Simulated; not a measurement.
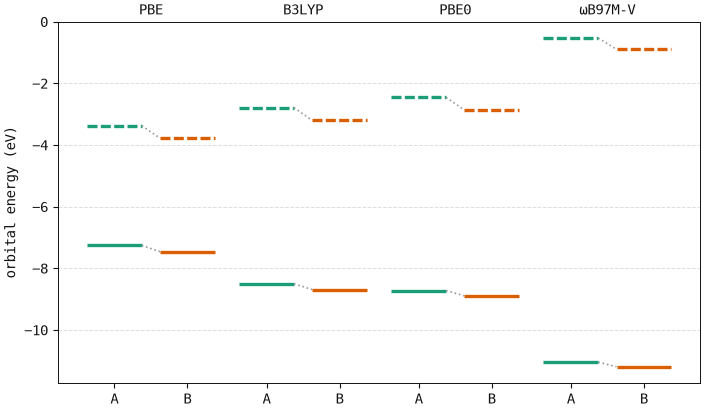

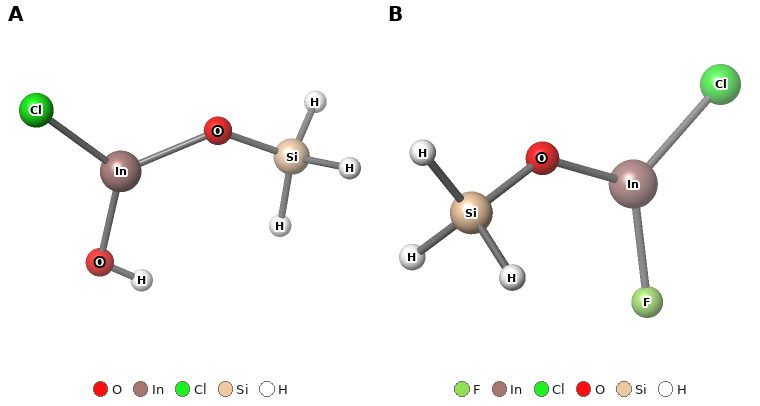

One change: A, InSiH₄O₂Cl (SMILES [OH][In]([Cl])[O][SiH3]), becomes B, InSiH₃OClF (SMILES [F][In]([Cl])[O][SiH3]). OH on In is replaced by F. HOMO (solid) and LUMO (dashed) computed in def2-TZVPP at PBE0-D4/def2-TZVP geometries, both minima by their frequencies, gas phase.

Question: What does the change do to HOMO and LUMO?

Answer: PBE: the HOMO falls by 0.21 eV, the LUMO falls by 0.40 eV, and the separation goes from 3.88 to 3.68 eV. B3LYP: the HOMO falls by 0.19 eV, the LUMO falls by 0.41 eV, and the separation goes from 5.72 to 5.49 eV. PBE0: the HOMO falls by 0.17 eV, the LUMO falls by 0.40 eV, and the separation goes from 6.26 to 6.03 eV. ωB97M-V: the HOMO falls by 0.15 eV, the LUMO falls by 0.37 eV, and the separation goes from 10.51 to 10.30 eV.

Question: Do the functionals agree on the effect?

Answer: They agree on the direction for both levels; the HOMO shift lies between −0.21 and −0.15 eV and the LUMO shift between −0.41 and −0.37 eV, while the separations themselves differ by up to 6.6 eV between functionals.

Caveats: core potentials past krypton; spin-orbit coupling is left out, and with In it can shift these values; one conformer of each flexible molecule.
